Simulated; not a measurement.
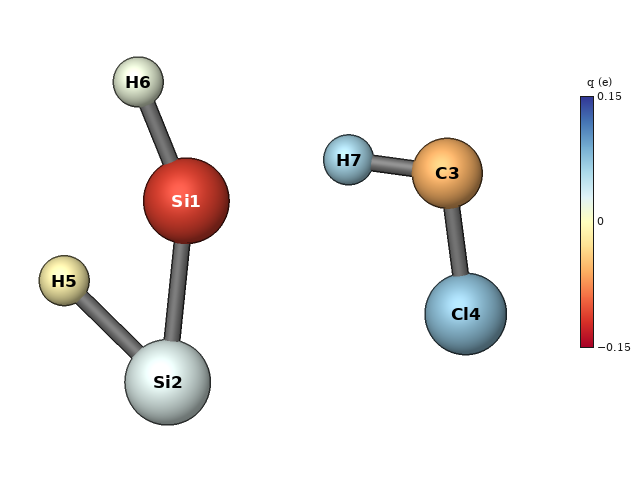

Atoms are coloured by their Mulliken charges. Computed geometry: PBE-D4/def2-SVP optimisation. No frequency run is at hand to confirm it as a minimum. Properties computed with RKS PBE-D4/def2-SVP.

### Which atom carries the highest charge (most positive or least negative)?

Cl4 (0.07 e).

### And the lowest?

Si1 (−0.11 e).

List the Mulliken charges.

| atom | value (e) |
| --- | --- |
| Si1 | −0.11 |
| Si2 | 0.03 |
| C3 | −0.06 |
| Cl4 | 0.07 |
| H5 | −0.01 |
| H6 | 0.02 |
| H7 | 0.06 |

Mulliken values depend strongly on the basis set and can even reverse the polarity of a bond.

Time and hardware: the run behind this (7 atoms in its input) needed 1.7 min on 2 threads of Arm Neoverse V2. The host was shared, so the time is rough. The program was a development build.
